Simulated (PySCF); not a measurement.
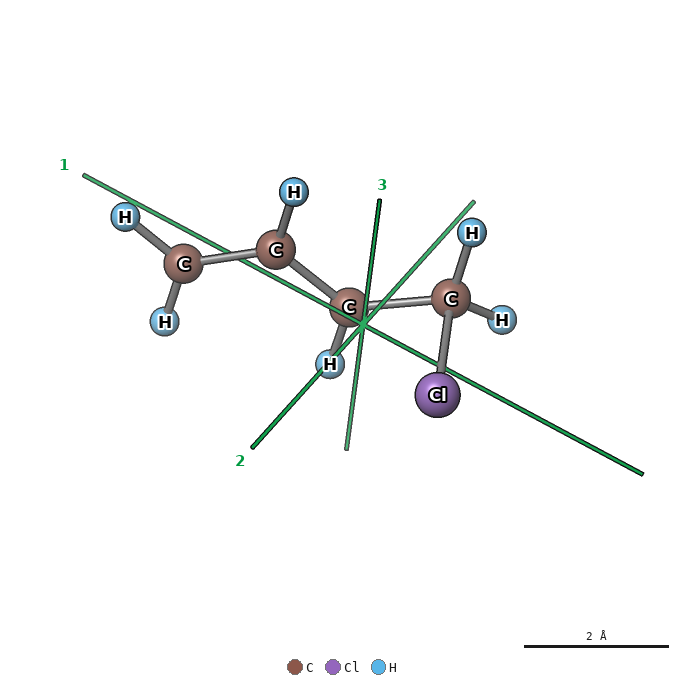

The three principal axes of inertia are drawn and numbered. Atoms fade into the background with distance from the viewer. The species has charge +1 and is a spin singlet. Computed geometry: PBE0-D3(BJ)/def2-SVP optimisation. No frequency run is at hand to confirm it as a minimum. Masses are those of the most abundant isotopes; constants are for the rigid equilibrium geometry.

> Which line is the a axis (least moment of inertia), which b and which c?

a is line 1, b is line 2, c is line 3; the moments are 47.9, 246, 269 u Å².

> What kind of rotor is it, and what are its rotational constants in cm⁻¹?

An asymmetric top (C1): A = 0.352, B = 0.0685, C = 0.0626 cm⁻¹. Ray's parameter κ is −0.96, close to the prolate limit.

The PBE0-D3(BJ)/def2-SVP geometry optimisation behind this (11 atoms in its input) took 27 s (wall time) on one thread (processor not recorded).
